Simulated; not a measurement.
# Neighbours in PtSe₂, shell by shell

PtSe₂, tetragonal, space group P4₂/mnm (No. 136); a = 5.676 Å and c = 3.987 Å. Cell and atoms were relaxed with PBEsol.

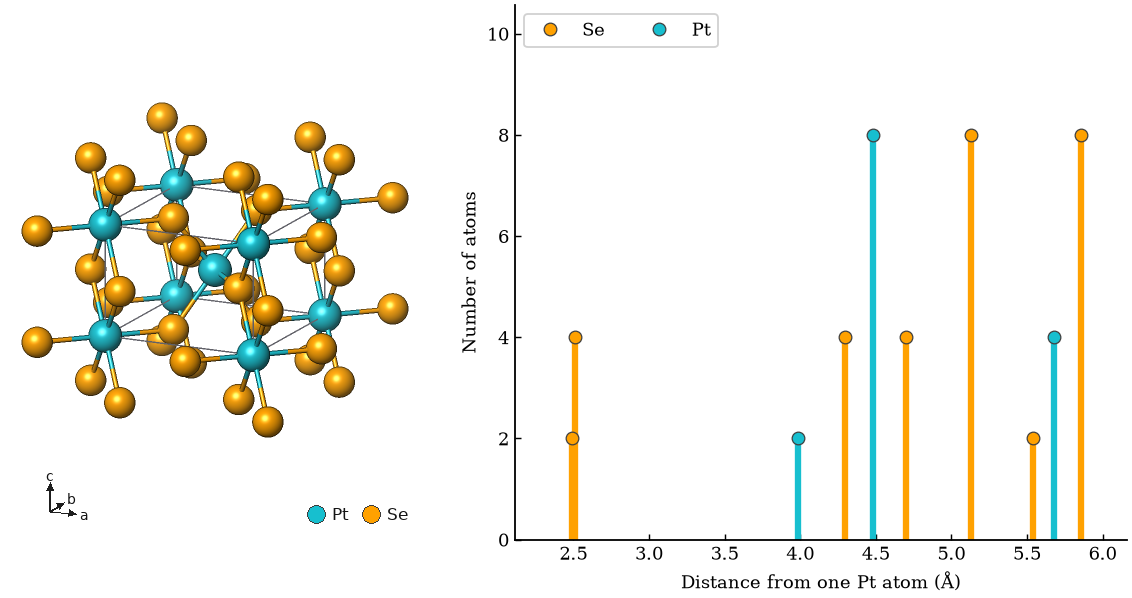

Counting outward from one Pt, the atoms come in shells: 2 Se at 2.49 Å, 4 Se at 2.51 Å, 2 Pt at 3.99 Å and 4 Se at 4.29 Å. A pair distribution function has its peaks at these distances, each broadened by the atoms' motion. The nearest other Pt atoms lie 3.99 Å away, 1.60 times as far as the first shell.

| distance (Å) | element | atoms |
| --- | --- | --- |
| 2.489 | Se | 2 |
| 2.510 | Se | 4 |
| 3.987 | Pt | 2 |
| 4.294 | Se | 4 |
| 4.482 | Pt | 8 |
| 4.700 | Se | 4 |
| 5.126 | Se | 8 |
| 5.539 | Se | 2 |
| 5.676 | Pt | 4 |
| 5.859 | Se | 8 |

The structure was constructed for the calculation and doesn't come from an experiment.

Cost of the run (cell relaxation, PBEsol, PtSe2, 6 atoms, k-mesh 6×6×10, cutoff 420 eV): 19 s of wall time on 4 threads of AMD EPYC 9R14 (Zen 4), shared host.
